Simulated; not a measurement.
**C4H16F2MnN4 (trans-MnF2(en)2) (sextet): density, localisation and related maps**

```xyz
27

Mn    0.1650   -0.1750   -0.0106
F    -0.1280   -0.6403    1.8966
F     0.6279    0.1165   -1.9179
N     2.3171    0.3581    0.6047
C     2.6770    1.5481   -0.1685
C     1.6458    2.6517    0.0369
N     0.3153    2.1766   -0.3257
H     2.2367    0.5431    1.6076
H     3.0091   -0.3816    0.4874
H     3.6812    1.9484    0.0756
H     2.6589    1.2449   -1.2290
H     1.6393    2.9564    1.1012
H     1.9774    3.5379   -0.5436
H     0.3210    1.8122   -1.2957
H    -0.3879    2.9057   -0.2211
N    -2.1865   -0.1714    0.3497
C    -2.7579   -1.4616   -0.0195
C    -1.7255   -2.5689    0.1587
N    -0.5240   -2.2818   -0.6274
H    -1.8099   -0.2136    1.3142
H    -2.8665    0.5818    0.2635
H    -3.6565   -1.7378    0.5709
H    -3.0765   -1.4218   -1.0789
H    -1.4074   -2.5842    1.2149
H    -2.1973   -3.5403   -0.0907
H    -0.7166   -2.1799   -1.6268
H     0.1686   -3.0233   -0.5266
```

Geometry: r2SCAN-D4/def2-SVP.

These are results of an electronic-structure code, UKS PBE0-D4/def2-TZVP, not measurements.

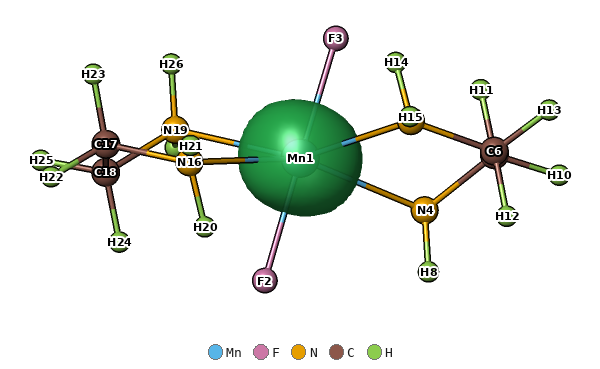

Figure 1. Isosurfaces of the spin density at +0.2 (green) and −0.2 e/Å³ (red), seen from one side.

Q: Which atoms carry the spin?

A: The unpaired spin (5 electrons) lies mostly on Mn1 (about 4.6), F2 (about 0.1) and F3 (about 0.1), in electrons by Hirshfeld's partition. Only one sign reaches the isovalue.

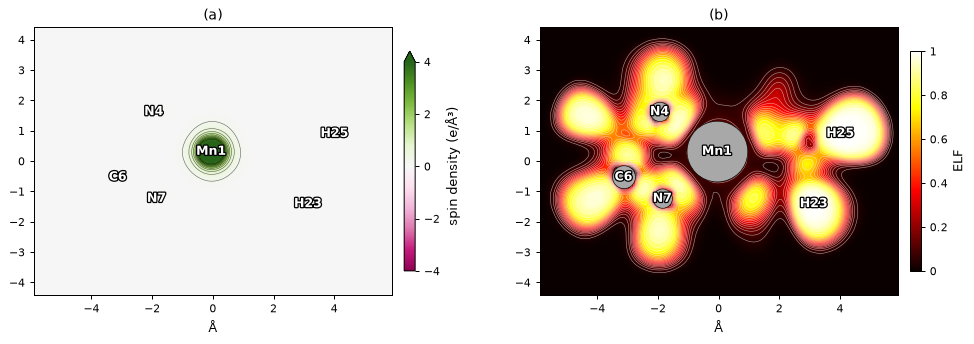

Figure 2. (a) spin density; (b) ELF on the plane of atoms N4, Mn1 and N7. Grey discs cover the atomic cores in the ELF map.

Q: Read the bonding off the picture.

A:
- The plane passes through Mn, N, C and H nuclei.
- C–N (1.46 Å): the ELF peaks at about 0.95 between the atoms (localised, covalent bonding).
- Mn–N (2.30 Å): the ELF peaks at about 0.95 in the valence shell of N, 0.7 Å from its nucleus, and is about 0.15 at the midpoint.
- Mn–N (2.38 Å): the ELF peaks at about 0.95 in the valence shell of N, 0.7 Å from its nucleus, and is about 0.15 at the midpoint.

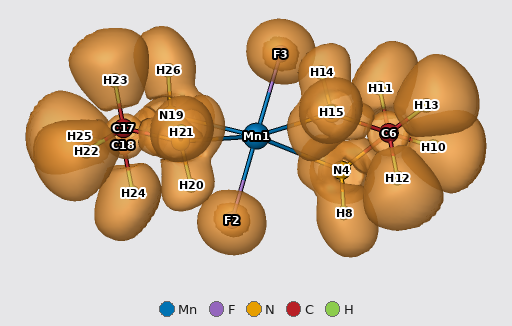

Figure 3. Isosurface of the electron localisation function at 0.75 (orange), seen from one side. Only the valence region is drawn (cores and ρ < 0.01 e/Å³ removed).

Q: Where are the electrons localised?

A: The ELF exceeds this value in two regions between bonded C–C atoms (shared pairs), eight regions around hydrogen nuclei, two regions wrapped around F (the valence shell of each) and four joined regions spread over several atoms (H, N), in which their bonds and any lone pairs are merged.


 C–C (1.52 Å): the ELF peaks at about 0.95 between the atoms: a covalent bond.

The PBE0-D4/def2-TZVP single point behind this (27 atoms in its input) needed 18 s on one NVIDIA H100 GPU, with 2 threads of AMD EPYC 7R13. Launch command: `dft run in.yaml --threads 2 --pin off --events-out ev --progress --plain --max-ram 32768MiB --backend cuda --devices 0, --max-vram 18GiB`. The host and GPU were shared with other jobs. The program was a development build.
